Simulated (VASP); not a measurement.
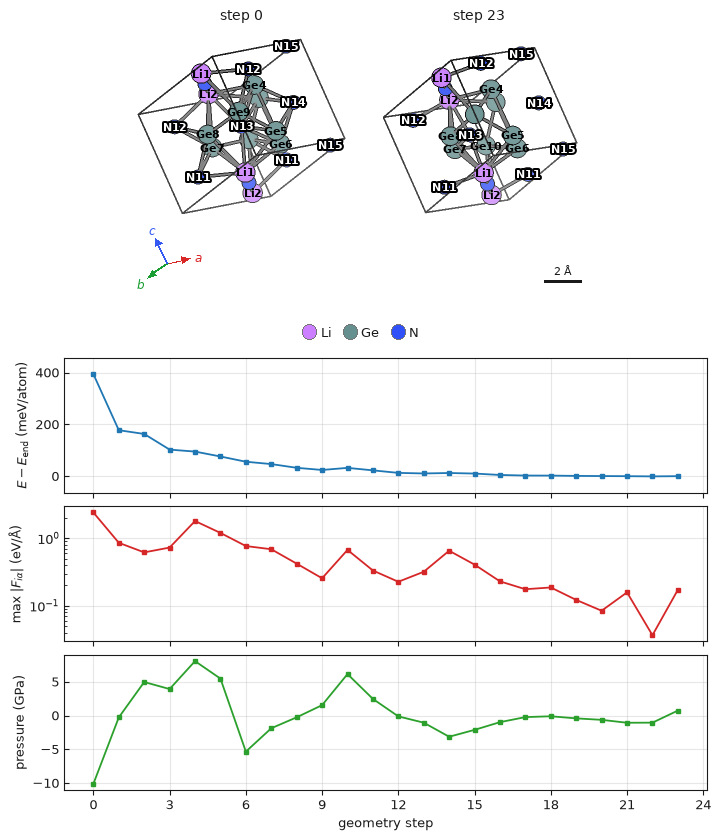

First and last geometry of a relaxation of a crystal of LiGe4N3 (a generated structure, set up in I4/mcm), with the history of the run. A ball-and-stick model of the cell of the calculation (origin shifted), seen from a free direction.

The run lets cell and atoms move.

Computed with Kohn-Sham DFT of a periodic cell, PBE, VASP PAW PBE potentials, recommended in VASP.

Input
```
SYSTEM = LiGe4N3
PREC     = Normal         ! precision mode
ENCUT    = 520            ! plane-wave cutoff, eV
EDIFF    = 1E-4           ! SCF threshold, eV
ISMEAR   = 0              ! smearing method
SIGMA    = 0.15           ! smearing width, eV
LREAL    = Auto         
LASPH    = .TRUE.         ! aspherical terms in the spheres
NELM     = 60             ! most SCF steps
ALGO     = Fast           ! electronic algorithm
ISIF     = 3              ! what is computed and relaxed
LWAVE    = .FALSE.        ! write WAVECAR
LCHARG   = .FALSE.        ! write CHGCAR
GGA      = PE             ! functional
IBRION   = 2              ! ionic algorithm
NSW      = 24             ! ionic steps
EDIFFG   = -0.08          ! ionic threshold
```

Command:
```bash
cat potpaw_PBE.64/Li_sv/POTCAR potpaw_PBE.64/Ge_d/POTCAR potpaw_PBE.64/N/POTCAR > POTCAR
mpirun -np 1 vasp_std > vasp.out
```

Did the run converge, and what did it change?

The relaxation stopped without meeting its thresholds, so the last structure isn't shown to be converged. The energy falls by 394 meV per atom in 23 geometry steps. Largest force component: 2.4 eV/Å at the start, 0.17 eV/Å at the end. Pressure: −10.12 GPa at the start and 0.73 GPa at the end. The largest moves relative to the cell, 0.62 Å, are those of N atoms. By element the largest moves are N 0.62 Å, Ge 0.18 Å. Li stays in place. The drawn cell changes as follows: a = b = c 6.844 → 6.912 Å (+1.0 %), α 119.9° → 125.1°, β 119.9° → 125.1°, γ 90.1° → 81.4°; the volume changes by −6.1 %. Among the contacts that change: Ge–N 2.434 → 1.846 Å, Ge–N 2.607 → 2.942 Å, Li–N 2.574 → 2.262 Å, Ge–Ge 2.652 → 2.957 Å. New bonds form: Ge–N (2.43 → 1.85 Å). Bond angles that change, for instance: Ge–Ge–Ge 88.5° → 73.3°, Ge–Ge–Ge 139.2° → 127.4°, Li–Ge–Ge 94.7° → 104.6°. The space group stays I4/mcm (No. 140).

```csv
step,"E − E(0), meV/atom","largest force component, eV/Å","pressure, GPa","volume, Å³/atom"
0,0.00,2.4065,-10.12,14.179
1,-216.58,0.8571,-0.28,12.418
2,-231.10,0.6181,4.96,11.930
3,-291.54,0.7283,3.92,12.167
4,-299.12,1.8003,8.06,12.626
5,-318.09,1.1998,5.46,12.434
6,-338.33,0.7673,-5.34,13.613
7,-347.42,0.6878,-1.89,13.175
8,-361.82,0.4211,-0.26,13.092
9,-370.16,0.2558,1.54,13.003
10,-362.07,0.6725,6.14,12.827
11,-371.66,0.3331,2.46,12.961
12,-381.42,0.2271,-0.13,13.263
13,-383.64,0.3191,-1.06,13.432
14,-381.88,0.6538,-3.14,13.773
15,-384.00,0.4073,-2.12,13.525
16,-389.43,0.2302,-0.98,13.567
17,-391.70,0.1761,-0.24,13.605
18,-391.89,0.1870,-0.11,13.618
19,-393.11,0.1223,-0.42,13.613
20,-393.65,0.0846,-0.64,13.610
21,-394.15,0.1581,-1.07,13.604
22,-394.94,0.0367,-1.06,13.503
23,-394.09,0.1723,0.73,13.309
```

Cost: the PBE cell relaxation behind this (16 atoms in its input) lasted 52 min of wall time on one MPI rank of Intel Xeon Platinum 8488C (Sapphire Rapids). The host was shared with other jobs, which can slow a run.
